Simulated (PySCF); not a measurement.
## CHClSi: a changed input and its effect

System: CHClSi, SMILES C#[Si]Cl.
Method of run A: RKS PBE-D4/def2-TZVPP, density fitting (PySCF 2.14.0).

The geometry comes from this level: PBE0-D4/def2-TZVP. Text and figures count atoms from 1; the logs count them from 0 in places.

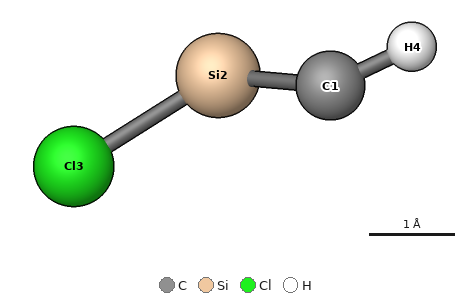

Figure 1. The structure (ball-and-stick view, seen at an oblique angle; atoms are numbered from 1 in the order of the input). Bond lengths as drawn: Cl–Si 2.03 Å, C–H 1.08 Å and C–Si 1.65 Å.

## Input, run A
```python
import json, numpy as np
from pyscf import gto, scf, dft, mp, cc
EV, BOHR = 27.211386245988, 0.529177210903
mol = gto.M(atom="""
C 0.388262 0.880822 0.138786
Si -0.581045 -0.450205 0.010294
Cl -0.153930 -2.339794 -0.583245
H 0.346354 1.924239 0.421239
""", basis="def2-tzvpp", charge=0, spin=0, max_memory=4335, verbose=0)
def mean_field(mol, dm=None):
    mf = dft.RKS(mol, xc="pbe").density_fit()
    mf.conv_tol = 1e-9; mf.grids.level = 4
    mf.kernel(dm0=dm)
    if not mf.converged: mf = mf.newton().run(mf.mo_coeff, mf.mo_occ)
    assert mf.converged
    return mf
def d4(mol):
    from pyscf.dispersion.dftd4 import DFTD4Dispersion
    real = gto.M(atom=[(mol.atom_pure_symbol(i), mol.atom_coord(i)) for i in range(4)], unit='B', charge=mol.charge, spin=None, basis='def2-svp', verbose=0)
    r = DFTD4Dispersion(real, xc="pbe", atm=True).get_dispersion(grad=True); return r["energy"], r["gradient"]
def energy_and_gradient(mol, dm=None):
    mf = mean_field(mol, dm); e, g = d4(mol)
    return mf, (mf.e_tot + e) * EV, (mf.nuc_grad_method().kernel()[:4] + g) * EV / BOHR
out = {}
mf = mean_field(mol); e = d4(mol)[0]
out.update(energy=(mf.e_tot + e) * EV, converged=True, dispersion=e * EV)
out['s2'] = mf.spin_square()[0]; out['nelec'] = mol.nelec
print(f"Total energy {out['energy']:.6f} eV, <S^2> {out['s2']:.4f}")
json.dump(out, open("out.json", "w"), default=float)
```

Launched with:
```bash
OMP_NUM_THREADS=2 python run.py
```

Hardware: 2 threads of Arm Neoverse V1, 23 GiB of memory available, shared host.

## Output (run A)
```
Total energy -21441.259325 eV, <S^2> 0.0000
```

The input of run B differs as follows (lines with − go, lines with + come):
```diff
-    mf = dft.RKS(mol, xc="pbe").density_fit()
+    mf = dft.RKS(mol, xc="b3lypg").density_fit()
-    r = DFTD4Dispersion(real, xc="pbe", atm=True).get_dispersion(grad=True); return r["energy"], r["gradient"]
+    r = DFTD4Dispersion(real, xc="b3lyp", atm=True).get_dispersion(grad=True); return r["energy"], r["gradient"]
```

What does this change do to the results?

The total energies belong to different models, so their difference says nothing on which is more stable or more accurate. The functional changes from PBE to b3lypg.

## Output (run B)
```
Total energy -21452.616207 eV, <S^2> 0.0000
```

## The two runs side by side

```tsv
quantity	run A	run B
outcome	converged	converged
total energy (hartree)	−787.951747	−788.369104
basis functions	129	129
wall time (shared host)	7.2 s	6.6 s
```
